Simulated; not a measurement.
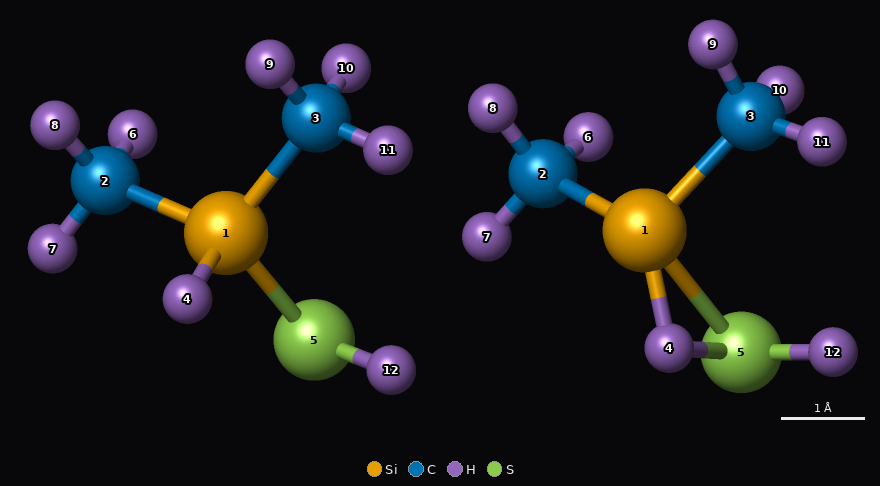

Two geometries of C$_{2}$H$_{8}$SSi (started from a transition state, displaced along its imaginary mode), drawn at one scale. One is the start of a relaxation, the other its converged end. The picture is a ball-and-stick view, seen at a tilt.

Computed with an electronic-structure code, RKS PBE0-D4/def2-TZVP. Set-up: force threshold 0.005 eV/Å; at most 200 steps.

Question: Which geometry has the lower energy?

Answer: The left one is the relaxed one. Over 11 accepted moves (12 points after the start) the energy falls by 2.845 eV. Largest force component: 2.3 eV/Å at the start, 0.00099 eV/Å at the end. The line search rejected the trial step at point 7 of the run, counted from 0. The atom that moves furthest after the best rigid fit is H4 (1.13 Å). Largest moves by element: H 1.13 Å, Si 0.48 Å, S 0.35 Å, C 0.13 Å. Near-neighbour distances that change, for instance: H4–S5 1.672 → 2.988 Å, Si1–S5 2.388 → 2.150 Å, Si1–H4 1.452 → 1.490 Å, Si1–C3 1.897 → 1.866 Å. Among the angles between lasting bonds that change: H4–Si1–S5 43.7° → 109.0°, C3–Si1–H4 125.1° → 108.9°, C3–Si1–S5 100.9° → 111.2°.

The PBE0-D4/def2-TZVP run behind this (12 atoms in its input) took 37 s of wall time on 4 threads (processor not recorded). The program was a development build.
